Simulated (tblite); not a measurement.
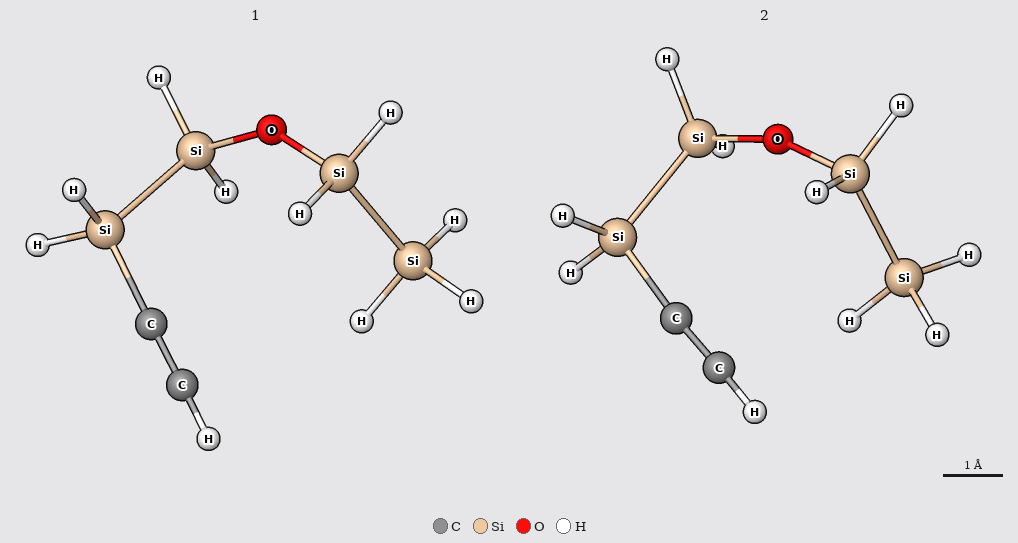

Two geometries of C$_{2}$H$_{10}$OSi$_{4}$, drawn at one scale. One is the start of a relaxation, the other its converged end. The picture is a ball-and-stick view, seen at a tilt.

These are results of tblite 0.8.0, GFN2-xTB geometry optimisation, gas phase, not measurements. 

> Which of the two is the end point?

Structure 2 is the relaxed one. The energy falls by 0.258 eV in 182 geometry steps. The atom that moves furthest after the best rigid fit is an H atom (0.94 Å). By element the largest moves are H 0.94 Å, C 0.58 Å, Si 0.42 Å, O 0.17 Å. Near-neighbour distances that change, for instance: O–Si 1.669 → 1.622 Å, O–Si 1.651 → 1.626 Å, H–Si 1.495 → 1.474 Å, Si–Si 2.326 → 2.306 Å. Among the angles between lasting bonds that change: Si–O–Si 140.8° → 158.9°, O–Si–H 108.8° → 102.6°, O–Si–H 109.2° → 103.6°. Groups turn about Si–Si by about 35°, Si–Si by about 30°, O–Si by about 25°. The run took 3 s on 1 thread of Arm Neoverse N1 (shared host).
